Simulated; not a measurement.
# Al(100) / 1 layer LiF / Fe(100): current against voltage, part 3 of 3

How does Al(100) / 1 layer LiF / Fe(100) conduct as the bias rises, and where does the voltage fall?

unnamed code; plane-wave DFT, PBE+D3(BJ), PAW files, collinear spin; relaxation of a short slab with its lowest layers held; PAW set soft_1 (the session's first sound run).

So far. Step 2 (Relaxing the junction's middle): One spacing between layers goes from 2.90 Å at the start to 2.13 Å. The largest force component on a free atom ends at 0.019 eV/Å, under the tolerance of 0.03, after 16 steps.

### Step 3. The bias sweep (continued)

Level of this step: plane-wave DFT, PBE, PAW files, collinear spin; density and current solved under bias between two reservoirs (Landauer), middle relaxed in a short slab, bulk layers laid on; PAW set soft_1.

Table of Hartree potential energy less that at 0 V, planar mean by z:

| z (Å) | 0.5 V (eV) | -0.5 V (eV) | 1 V (eV) | -1 V (eV) |
| --- | --- | --- | --- | --- |
| 0 | -0.02 | 0.0146 | -0.0379 | 0.0207 |
| 10 | 0.232 | -0.233 | 0.463 | -0.461 |
| 20 | 0.228 | -0.223 | 0.457 | -0.438 |
| 30 | 0.230 | -0.227 | 0.459 | -0.445 |
| 40 | -0.263 | 0.258 | -0.528 | 0.506 |
| 50 | -0.265 | 0.264 | -0.531 | 0.527 |
| 60 | -0.190 | 0.187 | -0.377 | 0.373 |

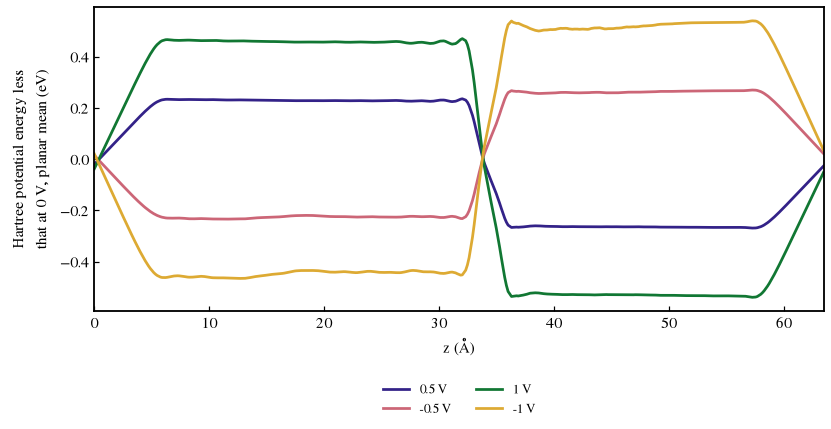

Hartree potential energy less that at 0 V, planar mean, plotted against z.

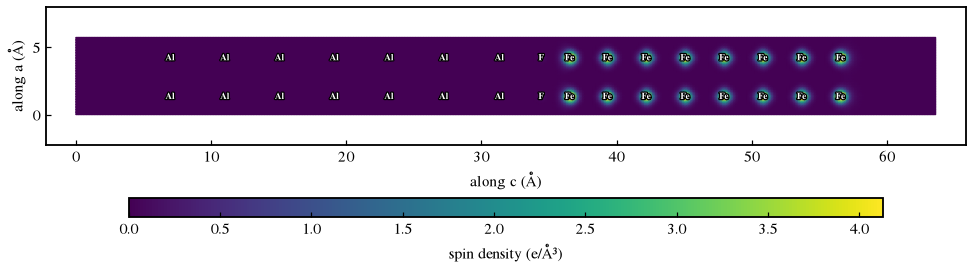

Spin density in the ca plane at fractional y = 0.000, with atoms of Al and F and Fe within 0.2 Å of it. The map starts off the cell's origin, so that atoms lie inside it.

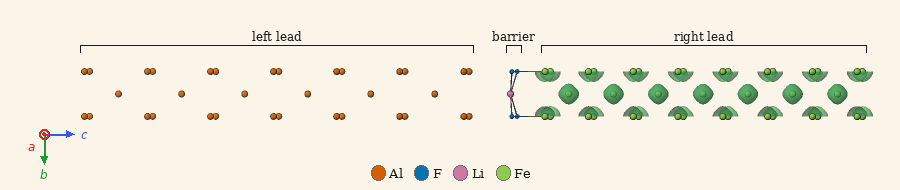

Surface of spin density = 0.68 e/Å³, which holds about 70 % of the integral of its size.

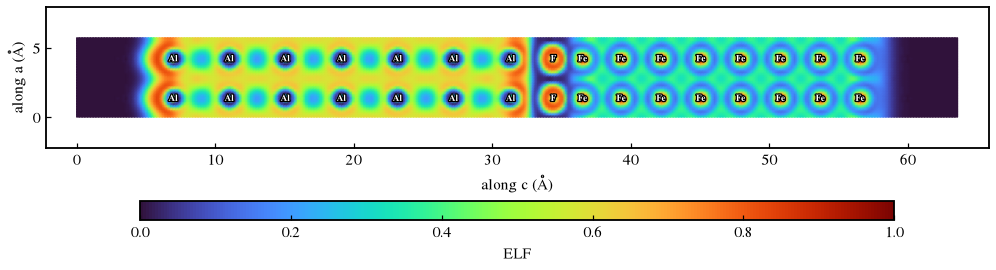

ELF in the ca plane at fractional y = 0.000, with atoms of Al and F and Fe within 0.2 Å of it. It is the smooth field of the valence electrons, not physical close to the nuclei. The map starts off the cell's origin, so that atoms lie inside it.

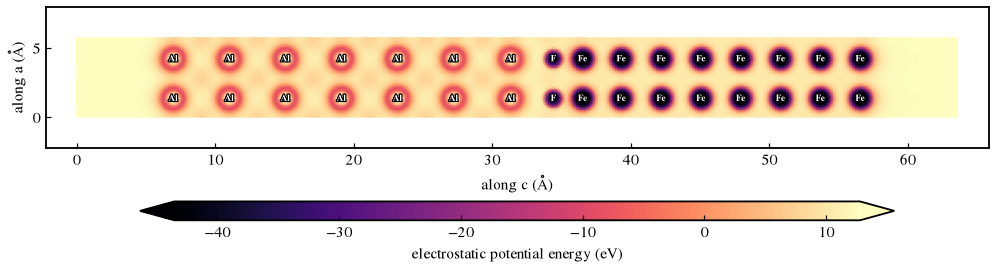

Electrostatic potential energy in the ca plane at fractional y = 0.000, with atoms of Al and F and Fe within 0.2 Å of it. With pseudopotentials it is smooth inside the atoms' cores, unlike the true potential. The map starts off the cell's origin, so that atoms lie inside it.

The biased cycles converged, and the potential of a lead differs from one period to the next by at most 51 meV, more than the few hundredths of an eV wanted.

By hand: at 1 V the transmission averages 0.0283 per spin between −V/2 and V/2, so I ≈ G0 T V = 7.748×10⁻⁵ S × 0.0283 × 1 V = 2.2e-6 A, against 2.2e-6 A from the program's sum.

### Step 4. Differences of the sweep

This step: plane-wave DFT, PBE, PAW files, collinear spin; density and current solved under bias between two reservoirs (Landauer), differences of the sweep; PAW set soft_1.

Table of dI/dV by differences by bias:

| bias (V) | dI/dV by differences (G0 a cell) |
| --- | --- |
| -0.750 | 0.0696 |
| -0.250 | 0.0435 |
| 0.250 | 0.0315 |
| 0.750 | 0.0248 |

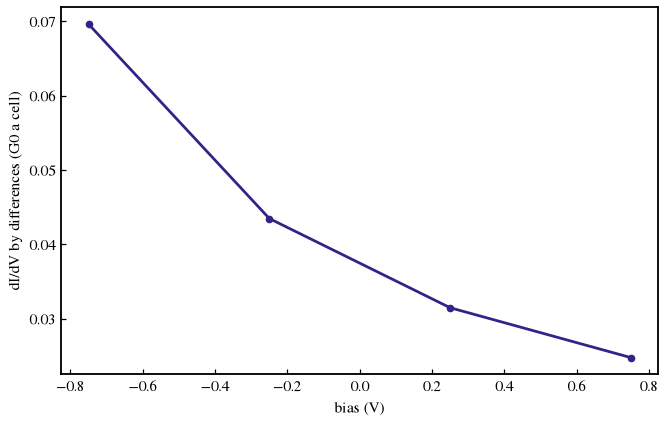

dI/dV by differences against bias.

Rectification, by row:

| \|V\| (V) | I(+V) / \|I(-V)\| |
| --- | --- |
| 0.5 | 0.724 |
| 1 | 0.4972 |

### Step 5. What came out

```yaml
conductance_at_0_v: 3.7e13 S/m²
current_density_at_minus_1_v: -5.35e13 A/m²
current_density_at_minus_0p5_v: -2.05e13 A/m²
current_density_at_0p5_v: 1.49e13 A/m²
current_density_at_1_v: 2.66e13 A/m²
voltage_drop_at_1_v: 0.986 V
```

In words: The junction passes 2.7e13 A/m² at 1 V and has a conductance of 3.7e13 S/m² at 0 V. With 0.039 G0 per surface cell the junction is in the tunnelling regime. 98.6 % of the bias falls between the cuts in the two leads at 1 V, the rest at the reservoirs. From 0.5 to 1 V in size, I/V changes by a factor of 0.89 on the positive branch (near linear) and 1.3 on the negative one (superlinear). At ±1 V the current is 2.0 times larger when the upper lead has the higher Fermi level, and the half mesh gives the same sense (2.0). The leads' potential fails to repeat by up to 51 meV, more than the few hundredths of an eV wanted. On every other k-point the current differs by up to 3.7 % (at -1 V), a sign, though no proof, that the mesh serves. A semilocal functional makes the barrier's gap too small, which is expected to leave the current too high. One magnetic start was tried, and the two spins conduct in parallel without mixing. The LiF is strained by 0.55 % in plane.

Wall times in the study that this comes from, which may hold more runs than are used here (cutoff 420 eV), all on 4 threads of Arm Neoverse V1, shared host:

| run | level | formula | atoms | k-mesh | wall time |
| --- | --- | --- | --- | --- | --- |
| relaxation of atoms | PBE+D3(BJ), spin-polarised | LiAl4Fe4F | 10 | 9×9×1 | 3.4 min |
| SCF and current under bias | PBE, spin-polarised | LiAl13Fe15F | 30 | 7×7×1 | 56 min |

[Logs are printed without paths, hosts, clocks, repeated set-up lines and the standing remarks that a program may print on its own settings, such as how far it seeks lower states.]

[Hosts, paths, dates, database ids (printed as entryN), source tags and the programs' standing remarks are cut or masked in the printed files.]
